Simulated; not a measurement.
**Single-point calculation, with input and output: NaGdS2 (part 1 of 2)**

The run: single-point calculation of NaGdS2 (R-3m, 4 atoms in the cell). Method and program: DFT PBE+U, spin-orbit coupling, plane waves, PAW, Ueff = 5 eV on Gd f.

It belongs to a series of runs on one base structure; here: spin-orbit coupling, moments along [1, 0, 0]. Figures and captions count atoms from 1; the log counts them from 0 in places.

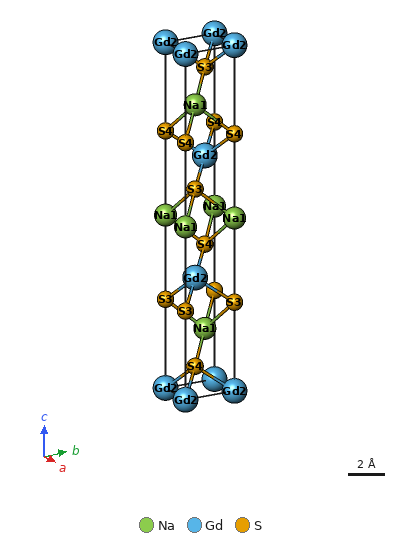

Fig. 1: The structure as given in the input (ball-and-stick view of the cell 3 times as large as that of the calculation, set on its symmetry axes, seen slightly off an axis; atoms are numbered from 1 in the order of the input). An atom can appear more than once, as a periodic image.

## Input file
```yaml
crystal:
  lattice:
    - [2.0089352704, 1.1598593192, 6.6251451144]
    - [-2.0089352704, 1.1598593192, 6.6251451144]
    - [0.0, -2.3197186383, 6.6251451145]
  atoms:
    - { symbol: Na, position: [0.5, 0.5, 0.5] }
    - { symbol: Gd, position: [0.0, 0.0, 0.0], spin: 7.67, spin_axis: [1.0, 0.0, 0.0] }
    - { symbol: S, position: [0.256394057, 0.256394057, 0.256394057] }
    - { symbol: S, position: [0.743605943, 0.743605943, 0.743605943] }
basis:
  ecutwfc: 420
  ecutrho_ratio: 4
kpoints:
  mp_grid: { grid: [8, 8, 8] }
hamiltonian:
  xc: pbe
  hubbard: { sites: [{ species: Gd, l: f, u_eff: 5.0 }] }
scf:
  occupations: { method: gaussian, width: 0.05 }
  lower_state_search: "off"
  convergence: { dr2_threshold: 1.0e-09 }
output:
  forces: true
  stress: true
  eigenvalues: true
  populations: true
  hubbard: { sites: [{ species: Gd, l: f }] }
magnetization:
  noncollinear: true
  spin_orbit: true
checkpoint:
  read: start.run
  write: ck
  compress: false
  write_wavefunctions: false
  write_every: 100000
```

Hardware: 4 threads of Arm Neoverse V1, 24 GiB of memory available, shared host.

Launched with:
```bash
dft run input.yaml --threads 4 --pin off --max-ram 9216MiB --backend cpu --events-out ev --progress --plain --runs-dir out
```

## Log
```
Warning: output.stress: scf.convergence.dr2_threshold = 1e-9 eV is looser than the 4e-10 eV advised for a printed stress (1e-10 eV for each atom of the cell: 4). What an SCF threshold leaves in a stress goes as its square root, and in the free energy as the threshold itself, and one threshold admits the most on a small cell: of the crystals measured, under no hybrid functional and no lock of the moments, on runs that ended without the residual-converged pass, on stresses that held no estimate of that error, the worst erred by over 100 MPa in a component at 1e-7 eV an atom and by under 5 at 1e-10. Set scf.convergence.dr2_threshold to 4e-10 eV or tighter. The threshold is an SCF's pass mark: one that does not reach it within its budget of iterations ends unconverged, or closes short of it on a stop that the run arms, and scf.convergence.dr2_threshold's page says what that costs each kind of run
Warning: checkpoint.read: spin treatment differs: saved collinear, current noncollinear; the saved charge density seeds this run and the saved magnetisation is carried along the axis that this deck's starting moments share; the saved density holds an absolute magnetisation of 7.2e0 μB; saved orbitals are not carried; the saved PAW projector densities are carried along that axis; the saved DFT+U occupations are carried along that axis
basis.fft_grid_basis auto: the FFT boxes are laid along the combinations [[1, 0, -1], [0, 1, -1], [0, 0, 1]] of the cell's own vectors, 4.018, 4.018 and 7.020 Å long. The dense box has 27×27×48 points. Along the cell's own vectors, as sized, it would have 48×48×48, 3.16 times as many. basis.fft_grid_basis: typed keeps the cell's own vectors: state it where this run's energies or levels are differenced outside the engine with another run's, or held beside a run that keeps those vectors.
Na: projections on atomic orbitals take those of the free atom [He] 2s2 2p6 3s1, of charge +0.00 (hamiltonian.pseudopotentials.projection_atoms); the dataset's partial waves leave at most 1.9e-11 of an orbital's norm unspanned inside its sphere
Gd: projections on atomic orbitals take those of the free atom [Kr 4d10] 4f7 5s2 5p6 5d1 6s2, of charge +0.00 (hamiltonian.pseudopotentials.projection_atoms); the dataset's partial waves leave at most 3.2e-4 of an orbital's norm unspanned inside its sphere
S: projections on atomic orbitals take those of the free atom [Ne] 3s2 3p4, of charge +0.00 (hamiltonian.pseudopotentials.projection_atoms); the dataset's partial waves leave at most 1.5e-11 of an orbital's norm unspanned inside its sphere
band count auto-derived: 52, from the close of a first SCF at 48 (N_el = 39.0; filled up to band 39; 48 by the electrons, moments and atoms)
Engine: dft, aarch64-unknown-linux-gnu
Pseudopotentials: kind: paw_fr
Pseudopotential: Na, paw_fr, valence charge 9, recommended cutoff 420 eV (normal), Na.paw#standard-fr
Pseudopotential: Gd, paw_fr, valence charge 18, recommended cutoff 420 eV (normal), Gd.paw#standard-fr
Pseudopotential: S, paw_fr, valence charge 6, recommended cutoff 420 eV (normal), S.paw#standard-fr
Functional definition: PBE
  parameter kappa = 0.804
  parameter beta = 0.06672455060314922
  exchange = pbe_x(kappa = kappa, mu = beta*pi^2/3)
  correlation = pbe_c(beta = beta)
Crystal: 4 atoms, lattice volume = 92.623 Å³
Basis set: ecut = 420 eV, 1799 PW (Γ), FFT grids on a1−a3, a2−a3, a3, exchange–correlation on 54×54×96 points (8 copies of the dense FFT grid, shifted against one another)
Bands: 48, of which v1, the nominal top of the filled ones, is band 39 counted from 1 (38 counted from 0)
Symmetry: 4 space group operations
Magnetic group: BNS 12.58 (UNI 65), of the structure as read, at distance tolerance 4.5e-5 Å
k-points: 150 of 512
Projection manifold: j_resolved (fully-relativistic pseudo-atomic orbitals)
Non-local potential: Na, projectors of the file, l = 0: 3, l = 1: 4, l = 2: 2
Non-local potential: Gd, projectors of the file, l = 0: 3, l = 1: 4, l = 2: 4, l = 3: 6
Non-local potential: S, projectors of the file, l = 0: 2, l = 1: 4, l = 2: 4
PAW form: soft (Blöchl's): semilocal exchange-correlation on the pseudo side does not see the compensation charge
PAW one-centre angular grid: Na, 110 points (default); XC on 185 of its mesh's 2595 points in the sphere
PAW one-centre angular grid: Gd, 590 points (default); XC on 64 Gauss nodes
PAW one-centre angular grid: S, 110 points (default); XC on 64 Gauss nodes
Initial density: read from a saved state, or passed on in memory by an earlier SCF of this step, an earlier step, the calling program or the single point that the run made first
Starting moments: Σ|m| = 7.67 μB on 1 of 4 sites; this step starts from the density that it was given
Initial wavefunctions: pseudopotential atomic-orbital guess
Functional: x = pbe(κ = 0.804, μ = 0.2195149727645171), c = pbe(β = 0.06672455060314922)
iter 1 solved again at ethr=3.57e-6 eV; its pass at ethr=3.10e-3 eV (dr2=1.39e-3 eV) is discarded
SCF iter   1: F=—  HF=-12640.091633 eV  |F-HF|=—  |Δ(HF+E_count)|=         —  Δρ=3.34e-3  dr2=1.42e-3  dr2_m=6.78e-4  ethr=3.57e-6  |M|=6.98e0 ∫|m|=7.16e0 μB  |m|>n=0.0e0 m-floor=0.0e0 τ_xc=0.0e0 mc-row=0.0e0  β_m=0.30  ⟨swp⟩=2.8  Hψ=51802  notcnv=0
preconditioner: auto → Resta (q_TF=auto, 2.362 Å⁻¹)  ε∞=4.9  [insulator: Δε(μ)=1.929 eV  Ē_g=9.983 eV  σ=0.050 eV  W_gap=1.00  n_scr=22 (ndim 8)  ℏωp=19.7 eV  f_vac=0.011  D(μ)=0.00/eV (n_scr^D=0)  ε∞_Penn≈4.9]
spin=Noncollinear: Resta preconditioning applied to the charge; magnetization (m_x, m_y, m_z) channels mix plain (no charge-response kernel on spin).
SCF iter   2: F=—  HF=-12640.107041 eV  |F-HF|=—  |Δ(HF+E_count)|=   1.54e-2  Δρ=2.43e-3  dr2=8.04e-4  dr2_m=6.48e-4  ethr=3.57e-6  |M|=6.98e0 ∫|m|=7.15e0 μB  |m|>n=0.0e0 m-floor=0.0e0 τ_xc=6.5e-5 mc-row=0.0e0  β_m=0.51  ⟨swp⟩=3.2  Hψ=17130  notcnv=0  defer=8
SCF iter   3: F=—  HF=-12640.142151 eV  |F-HF|=—  |Δ(HF+E_count)|=   3.51e-2  Δρ=8.14e-4  dr2=5.20e-4  dr2_m=1.57e-4  ethr=2.06e-6  |M|=6.96e0 ∫|m|=7.14e0 μB  |m|>n=0.0e0 m-floor=0.0e0 τ_xc=2.3e-4 mc-row=0.0e0  β_m=0.57  ⟨swp⟩=4.0  Hψ=19126  notcnv=0  defer=33
SCF iter   4: F=—  HF=-12640.147993 eV  |F-HF|=—  |Δ(HF+E_count)|=   5.84e-3  Δρ=7.26e-4  dr2=7.86e-5  dr2_m=1.25e-4  ethr=1.33e-6  |M|=6.95e0 ∫|m|=7.13e0 μB  |m|>n=0.0e0 m-floor=0.0e0 τ_xc=3.0e-4 mc-row=0.0e0  β_m=0.79  ⟨swp⟩=3.5  Hψ=17917  notcnv=0  defer=84
SCF iter   5: F=—  HF=-12640.148107 eV  |F-HF|=—  |Δ(HF+E_count)|=   1.14e-4  Δρ=1.34e-4  dr2=1.46e-6  dr2_m=7.32e-6  ethr=2.02e-7  |M|=6.95e0 ∫|m|=7.12e0 μB  |m|>n=0.0e0 m-floor=0.0e0 τ_xc=2.8e-4 mc-row=0.0e0  β_m=0.77  ⟨swp⟩=2.8  Hψ=11819  notcnv=0  defer=85
SCF iter   6: F=—  HF=-12640.148150 eV  |F-HF|=—  |Δ(HF+E_count)|=   4.27e-5  Δρ=6.93e-5  dr2=7.79e-8  dr2_m=2.48e-6  ethr=3.74e-9  |M|=6.95e0 ∫|m|=7.12e0 μB  |m|>n=0.0e0 m-floor=0.0e0 τ_xc=2.9e-4 mc-row=0.0e0  β_m=0.88  ⟨swp⟩=3.7  Hψ=14275  notcnv=0  defer=87
SCF iter   7: F=—  HF=-12640.148161 eV  |F-HF|=—  |Δ(HF+E_count)|=   1.15e-5  Δρ=2.57e-5  dr2=3.82e-7  dr2_m=1.91e-7  ethr=2.00e-10  |M|=6.95e0 ∫|m|=7.12e0 μB  |m|>n=0.0e0 m-floor=0.0e0 τ_xc=3.0e-4 mc-row=0.0e0  β_m=0.90  ⟨swp⟩=4.8  Hψ=19250  notcnv=0  defer=87
SCF iter   8: F=—  HF=-12640.148162 eV  |F-HF|=—  |Δ(HF+E_count)|=   7.07e-7  Δρ=8.73e-6  dr2=5.97e-8  dr2_m=1.28e-8  ethr=2.00e-10  |M|=6.95e0 ∫|m|=7.12e0 μB  |m|>n=0.0e0 m-floor=0.0e0 τ_xc=3.1e-4 mc-row=0.0e0  β_m=0.90  ⟨swp⟩=3.8  Hψ=15580  notcnv=0  defer=87
SCF iter   9: F=—  HF=-12640.148162 eV  |F-HF|=—  |Δ(HF+E_count)|=   2.02e-8  Δρ=2.21e-6  dr2=1.13e-9  dr2_m=1.07e-9  ethr=1.53e-10  |M|=6.95e0 ∫|m|=7.12e0 μB  |m|>n=0.0e0 m-floor=0.0e0 τ_xc=3.1e-4 mc-row=0.0e0  β_m=0.95  ⟨swp⟩=2.7  Hψ=13510  notcnv=0  defer=87
SCF iter  10: F=-12640.148162 eV  HF=-12640.148162 eV  |F-HF|=6.44e-10  |Δ(HF+E_count)|=   1.20e-9  Δρ=7.25e-7  dr2=3.77e-10  dr2_m=3.40e-11  ethr=2.56e-12  |M|=6.95e0 ∫|m|=7.12e0 μB  |m|>n=0.0e0 m-floor=0.0e0 τ_xc=3.1e-4 mc-row=0.0e0  ⟨swp⟩=9.3  Hψ=34184  notcnv=0
SCF 1, on 48 bands, converged in 10 iterations: F = -12640.148162 eV; the run's SCF on all bands comes behind
  greatest PAW one-centre occupation: 0.999 electrons in one spin orbital (limit 2), on the Na atom at site 0 (counted from 0), in its partial waves of l = 0
The result of the SCF on 48 bands, without a stress, told ahead of the SCF on all bands, whose result is the run's:
SCF converged after 10 iterations
Magnetization: |M| = 6.9496 μB,  M = (+6.9496, -0.0000, -0.0000) μB
Absolute magnetization: 7.1225 μB (∫|m|, with the PAW one-centre terms)
  site 0: m = (-0.0024, -0.0000, +0.0000) μB, |m| = 0.0024 μB  (R = 1.21 Å)
  site 1: m = (+6.9237, -0.0000, +0.0000) μB, |m| = 6.9237 μB  (R = 1.15 Å)
  site 2: m = (-0.0349, +0.0000, -0.0000) μB, |m| = 0.0349 μB  (R = 1.15 Å)
  site 3: m = (-0.0349, -0.0000, +0.0000) μB, |m| = 0.0349 μB  (R = 1.15 Å)
Free energy (F): -12640.148162 eV
Harris-Foulkes:  -12640.148162 eV  (|F-HF|=6.44e-10)
Internal energy: -12640.148162 eV  (E = F + TS)
E sigma→0 (E₀):  -12640.148162 eV
Fermi energy:    7.519122 eV
--- Per-component energies (eV) ---
  E_band       = -295.909070
  E_kinetic    = 740.855965
  E_local      = -4002.784952  (includes V_loc(G=0)·N_el)
  E_nonlocal   = 456.799392
  E_hartree    = 1580.010562
  E_xc         = -469.604329
  E_vxc        = -481.972137  (∫ρ·V_xc dr)
  E_hubbard    = 0.113926  (on-site DFT+U / exact-exchange correction)
  E_vhub       = -17.371751  (the Hubbard potential's part of the band-sum identity)
  E_paw        = -7921.199547  (= ΣΔE_a)
  E_vpaw       = -151.457346  (= ΣTr[D̂ρ^β])
  E_aug_tail   = -0.000023  (compensation charges beyond the density's cutoff)
  E_ewald      = -3024.339156
  E_smearing   = -0.000000  (= −TS)
  E_closure    = 0.000000  (closes the sum)
  Σ components = -12640.148162   (vs F -12640.148162, Δ=0.00e0)
--- Hubbard shell moments (per corrected site; Tr N, ν in electrons; μ in μ_B) ---
  shell 0: Tr N=7.0398  μ_S=(+6.9083, -0.0000, +0.0000)  μ_L=(+0.0275, -0.0000, -0.0000)  μ=(+6.9358, -0.0000, -0.0000)  ν=0.2128 along (+1.000, +0.000, +0.000)
--- Forces (eV/Å), atoms counted from 1 ---
  atom   1  Na     0.00000000     0.00000000     0.00000000
  atom   2  Gd     0.00000000     0.00000000     0.00000000
  atom   3  S      0.00000000    -0.00010714     0.00431772
  atom   4  S      0.00000000     0.00010714    -0.00431772
  max |Σ_I F_I| component: 0.00e0 eV/Å
--- Band table (eV; the first three rows and the last of 150) ---
  k-point 0: bands = ["-43.9407", "-43.9398", "-37.5633", "-34.5043", "-17.4882", "-16.7323", "-15.9769", "-15.9764", "-15.8016", "-15.8006", "-15.7955", "-15.7955", "-13.7078", "-12.6601", "-11.9776", "-11.6010", "-5.0080", "-4.9962", "-4.0923", "-4.0022", "-0.0146", "0.0818", "0.1784", "0.3314", "0.3945", "0.5235", "0.6467", "3.1819", "3.2772", "4.7329", "4.7330", "4.8697", "4.8699", "6.1788", "6.2767", "6.3123", "6.4645", "6.5505", "6.5539", "9.6612", "9.6673", "10.1666", "10.2627", "10.3523", "10.3753", "10.4107", "10.4292", "10.5025"]
```

The PBE+U single point with spin-orbit coupling behind this (4 atoms in its input) needed 2.7 min of wall time on 4 threads of Arm Neoverse V1. The machine was shared, and the program was a development build.
